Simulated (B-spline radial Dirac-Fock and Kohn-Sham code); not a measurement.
The roentgenium atom, P3 (6p3/2) edge at 53.2 eV (a computed orbital energy). Method: the first Born approximation on oscillator strengths in a Dirac–Hartree–Slater potential with a Latter tail, continuum alone (no white lines or fine structure) (computed with a B-spline radial atomic code).

Before looking at the plot, say what to expect. Its caption: Energy-differential cross section of an inner-shell edge in electron energy loss, for the beam voltage and collection angle in the key.

The spectrum shows a saw-tooth edge that is largest at threshold: 5300 b/eV just above threshold, 5300 b/eV at most and 45 b/eV 300 eV higher, for 100 kV, 100 mrad. Integrated over the first 100 eV that is 162000 b. For 200 kV, 20 mrad the peak is 3500 b/eV. For 300 kV, 10 mrad the peak is 2900 b/eV.

The result:

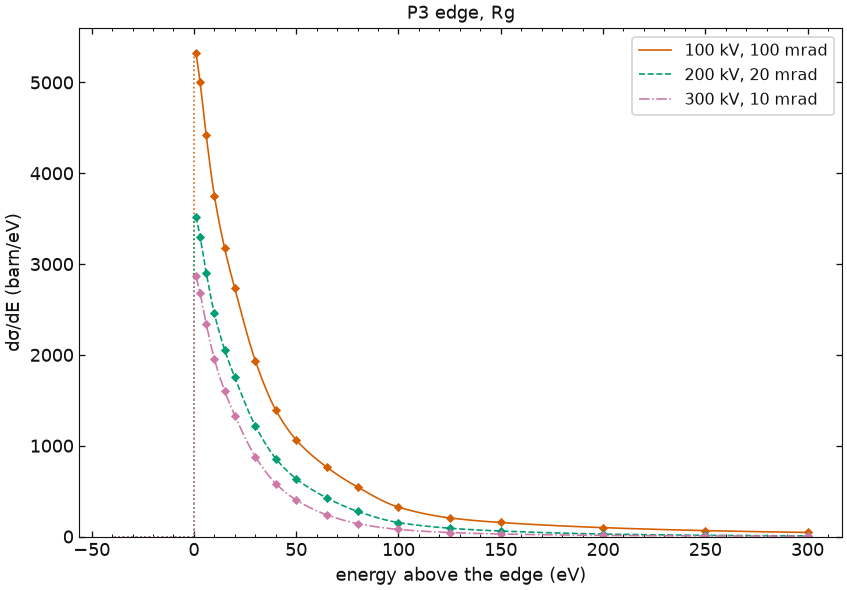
